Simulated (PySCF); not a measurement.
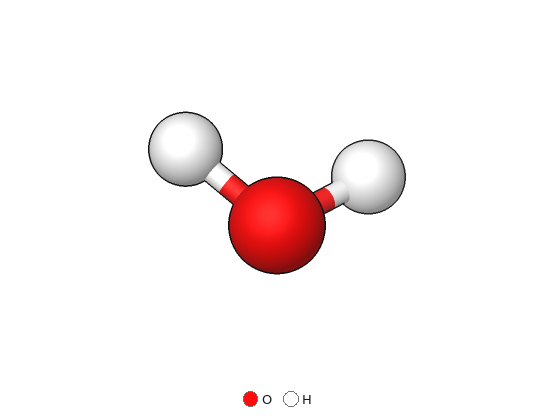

Every bond is drawn as one stick, whatever its order.

Computed geometry: PBE0-D4/def2-TZVP optimisation. No frequency run is at hand to confirm it as a minimum.

What does the picture show?

Formula H2O. The point group is C2v. Coordination: 1 O bent.

Time and hardware: the PBE0-D4/def2-TZVP relaxation behind this (3 atoms in its input) needed 4.7 s on 4 threads of AMD EPYC. The host was shared with other jobs.
